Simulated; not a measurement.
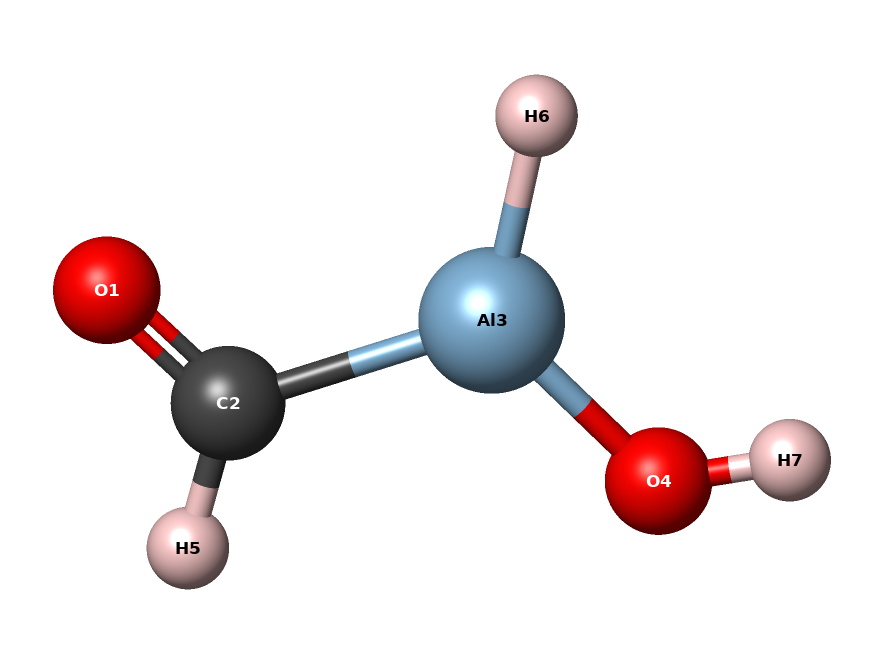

Atoms carry their numbers in the input. The geometry was computed by an optimisation with PBE-D4/def2-SVP. No frequency run is at hand to confirm it as a minimum.

Give the bond lengths.

| bond | length (Å) |
| --- | --- |
| O1–C2 | 1.225 |
| C2–Al3 | 2.029 |
| C2–H5 | 1.142 |
| Al3–O4 | 1.720 |
| Al3–H6 | 1.597 |
| O4–H7 | 0.970 |

The calculation behind this (7 atoms in its input) took 14 s of wall time on 2 threads of Arm Neoverse V1. The host was shared, and the program was a development build.
